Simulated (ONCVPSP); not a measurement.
Th: pseudopotential generation (part 2 of 2)

The same run, continued: thorium (Th, Z = 90), core [Xe] 4f14, reference valence 5d10 6s2 6p6 6d2 7s2, valence charge 22. Method: ONCV potential, PBE, fully relativistic, made with ONCVPSP 4.0.1.

### Log (extracts), continued
```
   n   l kap    f        eae           eps        diff
   1   0  -1  2.0000-4036.17693552
   2   0  -1  2.0000 -747.97280774
   2   1  -2  4.0000 -594.33564038
   2   1   1  2.0000 -720.56576993
   3   0  -1  2.0000 -187.77183675
   3   1  -2  4.0000 -146.45166420
   3   1   1  2.0000 -175.36486202
   3   2  -3  6.0000 -120.79314579
   3   2   2  4.0000 -126.72223357
   4   0  -1  2.0000  -47.55675819
   4   1  -2  4.0000  -34.56202132
   4   1   1  2.0000  -42.01346342
   4   2  -3  6.0000  -24.33130779
   4   2   2  4.0000  -25.70861890
   4   3  -4  8.0000  -12.36919886
   4   3   3  6.0000  -12.72030668
   5   0  -1  2.0000  -10.83746806
   5   1  -2  4.0000   -7.02370142
   5   1   1  2.0000   -8.73042629
   5   2  -3  6.0000   -3.69652817   -3.69781756   -1.29E-03
   5   2   2  4.0000   -3.94775541   -3.94916200   -1.41E-03
   6   0  -1  2.0000   -2.15021810   -2.15113180   -9.14E-04
   6   1  -2  4.0000   -1.25263160   -1.25200706    6.25E-04
   6   1   1  2.0000   -1.54298527   -1.54288618    9.91E-05
   6   2  -3  1.2000   -0.53623978   -0.53593932    3.00E-04
   6   2   2  0.8000   -0.56101479   -0.56069323    3.22E-04
   7   0  -1  0.0000   -0.55036410   -0.55036410    0.00E+00

    Total energies and differences
      AE_ref= -2.65365225E+04  AE_tst= -2.65358218E+04  dif=  7.01E-01
      PS_ref= -1.77440524E+02  PS_tst= -1.76739742E+02  dif=  7.01E-01
      PSP excitation error= -7.73E-05

Test configuration 3

   n   l kap    f        eae           eps        diff
   1   0  -1  2.0000-4036.53226742
   2   0  -1  2.0000 -748.33007019
   2   1  -2  4.0000 -594.69290330
   2   1   1  2.0000 -720.92282933
   3   0  -1  2.0000 -188.12832199
   3   1  -2  4.0000 -146.80808373
   3   1   1  2.0000 -175.72139543
   3   2  -3  6.0000 -121.14982474
   3   2   2  4.0000 -127.07896227
   4   0  -1  2.0000  -47.91225663
   4   1  -2  4.0000  -34.91736239
   4   1   1  2.0000  -42.36896715
   4   2  -3  6.0000  -24.68663779
   4   2   2  4.0000  -26.06400148
   4   3  -4  8.0000  -12.72448214
   4   3   3  6.0000  -13.07561870
   5   0  -1  2.0000  -11.19070446
   5   1  -2  4.0000   -7.37610580
   5   1   1  2.0000   -9.08342587
   5   2  -3  6.0000   -4.04807954   -4.04492252    3.16E-03
   5   2   2  4.0000   -4.29950336   -4.29642924    3.07E-03
   6   0  -1  2.0000   -2.49393578   -2.49189396    2.04E-03
   6   1  -2  4.0000   -1.58212503   -1.57928753    2.84E-03
   6   1   1  2.0000   -1.88083422   -1.87802395    2.81E-03
   6   2  -3  0.6000   -0.82645829   -0.82456635    1.89E-03
   6   2   2  0.4000   -0.85565526   -0.85365613    2.00E-03
   7   0  -1  0.0000   -0.80192404   -0.80192404    0.00E+00

    Total energies and differences
      AE_ref= -2.65365225E+04  AE_tst= -2.65351320E+04  dif=  1.39E+00
      PS_ref= -1.77440524E+02  PS_tst= -1.76050979E+02  dif=  1.39E+00
      PSP excitation error=  9.29E-04

Test configuration 4

   n   l kap    f        eae           eps        diff
   1   0  -1  2.0000-4035.97212388
   2   0  -1  2.0000 -747.77240042
   2   1  -2  4.0000 -594.13531720
   2   1   1  2.0000 -720.36497211
   3   0  -1  2.0000 -187.57112620
   3   1  -2  4.0000 -146.25093159
   3   1   1  2.0000 -175.16416291
   3   2  -3  6.0000 -120.59270279
   3   2   2  4.0000 -126.52182594
   4   0  -1  2.0000  -47.35565627
   4   1  -2  4.0000  -34.36094416
   4   1   1  2.0000  -41.81237239
   4   2  -3  6.0000  -24.13030971
   4   2   2  4.0000  -25.50761701
   4   3  -4  8.0000  -12.16816993
   4   3   3  6.0000  -12.51928002
   5   0  -1  2.0000  -10.63632379
   5   1  -2  4.0000   -6.82278541
   5   1   1  2.0000   -8.52933956
   5   2  -3  6.0000   -3.49641541   -3.49382783    2.59E-03
   5   2   2  4.0000   -3.74750125   -3.74487163    2.63E-03
   6   0  -1  2.0000   -1.94960034   -1.94779686    1.80E-03
   6   1  -2  4.0000   -1.04809960   -1.04714914    9.50E-04
   6   1   1  2.0000   -1.34037121   -1.33897097    1.40E-03
   6   2  -3  0.6000   -0.33972599   -0.33930945    4.17E-04
   6   2   2  0.4000   -0.36292764   -0.36244176    4.86E-04
   7   0  -1  2.0000   -0.37053574   -0.37037928    1.56E-04

    Total energies and differences
      AE_ref= -2.65365225E+04  AE_tst= -2.65362951E+04  dif=  2.27E-01
      PS_ref= -1.77440524E+02  PS_tst= -1.77213282E+02  dif=  2.27E-01
      PSP excitation error=  1.68E-04
```

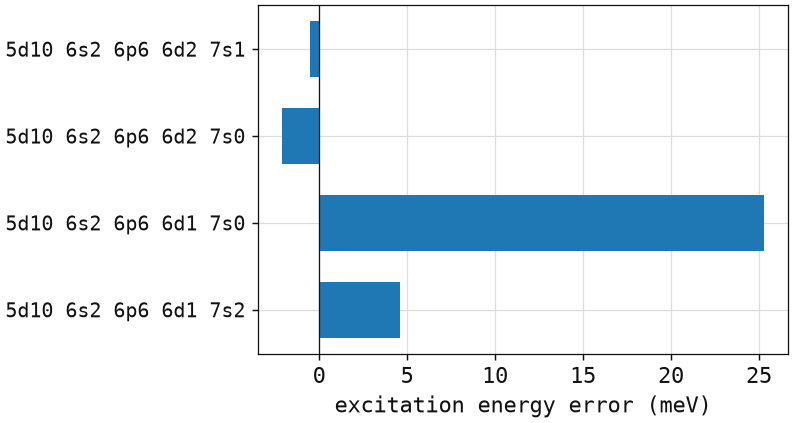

*Errors, all-electron minus pseudo, of the energies of valence configurations relative to the unpolarised reference 5d10 6s2 6p6 6d2 7s2.*

- Worst configuration: 5d10 6s2 6p6 6d1 7s0 (charge +3): the error is +25 meV on an all-electron energy of +37.84 eV relative to the reference, or 0.067 %.
- Errors in meV: 5d10 6s2 6p6 6d2 7s1: -0.5; 5d10 6s2 6p6 6d2 7s0: -2.1; 5d10 6s2 6p6 6d1 7s0: +25; 5d10 6s2 6p6 6d1 7s2: +4.6.

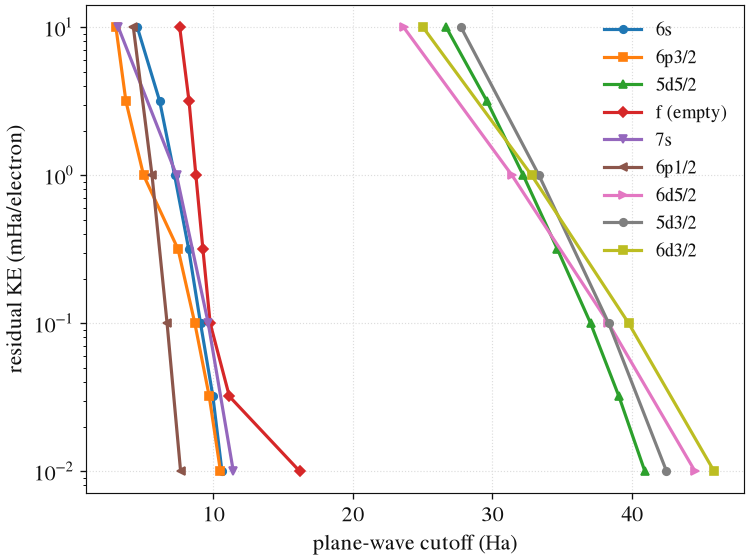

*Residual kinetic energy of the pseudo-waves (the first of each channel, and further valence shells) beyond the plane-wave cutoff, as the generator prints it.*

- Cutoffs for 1 mHa per electron: 5d3/2: 33 Ha; 6d3/2: 33 Ha; 5d5/2: 32 Ha; 6d5/2: 31 Ha; f (empty): 8.7 Ha; 7s: 7.4 Ha; 6s: 7.2 Ha; 6p1/2: 5.6 Ha; 6p3/2: 5.0 Ha.
- Cutoffs for the occupied states: 33 Ha for 1 mHa and 40 Ha for 0.1 mHa per electron. The first is set by 5d3/2.

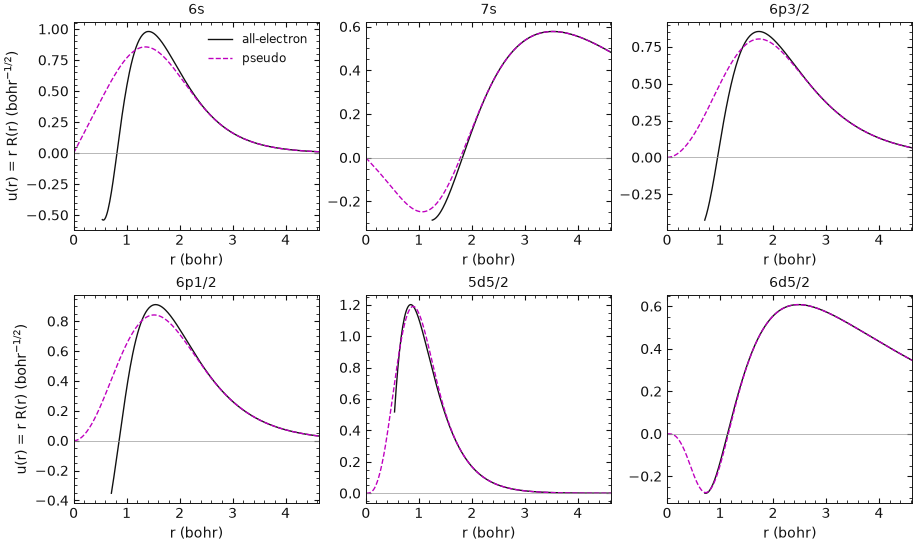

*Partial waves u(r) = r R(r), all-electron (solid) and pseudo (dashed). The innermost oscillations of some all-electron curves aren't drawn. Reference configuration 5d10 6s2 6p6 6d2 7s2.*

- Matching radii: 6s at 3.22 bohr; 7s at 3.22 bohr; 6p3/2 at 3.36 bohr; 6p1/2 at 3.36 bohr; 5d5/2 at 2.04 bohr; 6d5/2 at 2.04 bohr. The curves merge smoothly, so the plot gives these only roughly.
- Nodes of the pseudo-waves: 6s has no node; 7s has a node at about 1.8 bohr; 6p3/2 has no node; 6p1/2 has no node; 5d5/2 has no node; 6d5/2 has a node at about 1.2 bohr. A node in 7s and 6d5/2 is expected, since a lower shell of the same l is also in the valence and the two must stay orthogonal.
- Cutoffs needed: 33 Ha (loose) and 40 Ha (tight), as the cutoffs at which the residual kinetic energy of the hardest occupied pseudo-wave falls to 1 and 0.1 mHa per electron.

Outcome of the run: generated.

Cost: the ONCVPSP run behind this took 9.7 s on one thread (processor not recorded).
